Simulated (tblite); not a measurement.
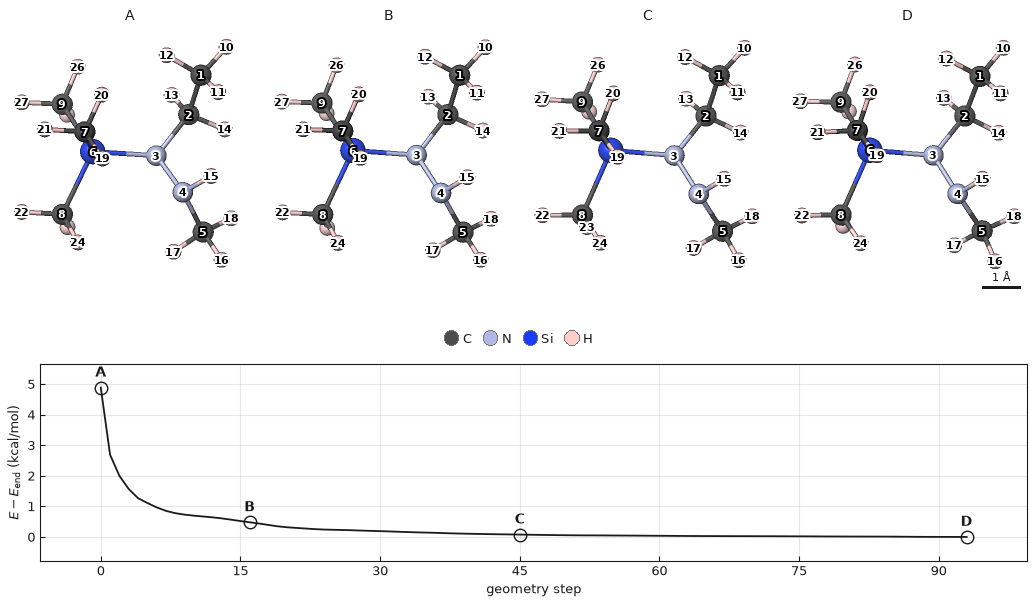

Frames of a relaxation of C6H18N2Si, marked on the history of the run. Style: ball-and-stick. Shown face on.

These are results of GFN2-xTB geometry optimisation, gas phase in tblite 0.8.0, not measurements. 

> Describe the path.

Over 93 geometry steps the energy falls by 4.88 kcal/mol. The largest moves after the best rigid fit, 0.27 Å, are those of H atoms. Largest moves by element: H 0.27 Å, C 0.14 Å, N 0.08 Å, Si 0.06 Å. Near-neighbour distances that change, for instance: N–N 1.461 → 1.413 Å, C–Si 1.873 → 1.906 Å, C–H 1.114 → 1.090 Å, C–H 1.089 → 1.099 Å. Bond angles that change, for instance: C–N–N 112.5° → 117.1°, N–C–H 111.7° → 107.7°, H–C–H 104.4° → 107.9°. Cost: 0.79 s on 1 thread of Intel(R) Xeon(R) 6975P-C, on a shared host. From step 0 to 16: an H atom moves most (0.11 Å), energy −4.40 kcal/mol. From step 16 to 45: an H atom moves most (0.13 Å), energy −0.40 kcal/mol. From step 45 to 93: H atoms move most (0.12 Å), energy −0.08 kcal/mol.
